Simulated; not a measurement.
# BF2H3O: the cost of one run

Program: an electronic-structure code. Level of theory: RKS B3LYP-D4/6-31G*. These are calculated values, not measurements.

## Step 1: The system as given

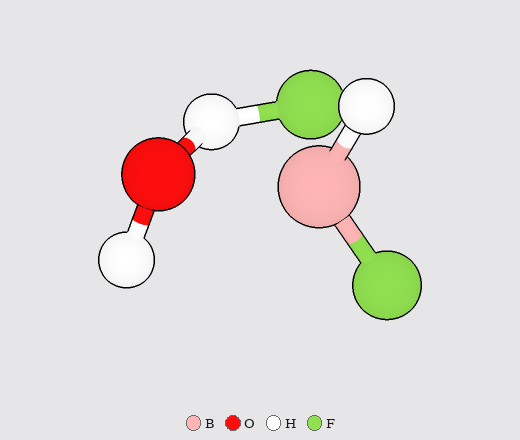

Start, viewed from a chosen angle; boron pink, oxygen red, hydrogen white, fluorine green.

As a file:

```xyz
7

B     0.0000    0.0000    0.0000
O     0.0000    0.0000    1.7600
H    -0.9095   -0.2814    2.0971
H     1.0305    0.0000   -0.5950
F    -1.1431    0.0000   -0.6600
F     0.0726    1.5356    0.5108
H     0.0505    1.0680    1.4702
```

## Step 2: A restrained relaxation towards end A

Springs on the bonds that form and break draw the guess towards this end; the thresholds are loose.

The input, input.yaml:

```yaml
crystal:
  periodic: [false, false, false]
  atoms:
    - { symbol: B, position_ang: [0.0, 0.0, 0.0] }
    - { symbol: O, position_ang: [0.0, 0.0, 1.76] }
    - { symbol: H, position_ang: [-0.9095, -0.2814, 2.0971] }
    - { symbol: H, position_ang: [1.0305, 0.0, -0.595] }
    - { symbol: F, position_ang: [-1.1431, 0.0, -0.66] }
    - { symbol: F, position_ang: [0.0726, 1.5356, 0.5108] }
    - { symbol: H, position_ang: [0.0505, 1.068, 1.4702] }
basis:
  gaussian: { orbitals: "6-31G*" }
hamiltonian:
  xc: b3lyp
  dispersion: d4
relax:
  f_tol: 0.15
  max_steps: 25
  restrain:
    - { distance: [0, 5], at: 2.52, k: 30.0 }
    - { distance: [6, 1], at: 2.21, k: 30.0 }
    - { distance: [0, 1], at: 1.41, k: 30.0 }
    - { distance: [6, 5], at: 0.92, k: 30.0 }
```

Run with:

```console
dft run input.yaml --threads 1 --pin off --max-ram 2048MiB --backend cpu --events-out ev --progress --plain --runs-dir out
```

**Question.** How long does this run take on 1 thread of Arm Neoverse V1, shared host, and how much memory does it need?

About 18 s, with a peak of 0.13 GiB.
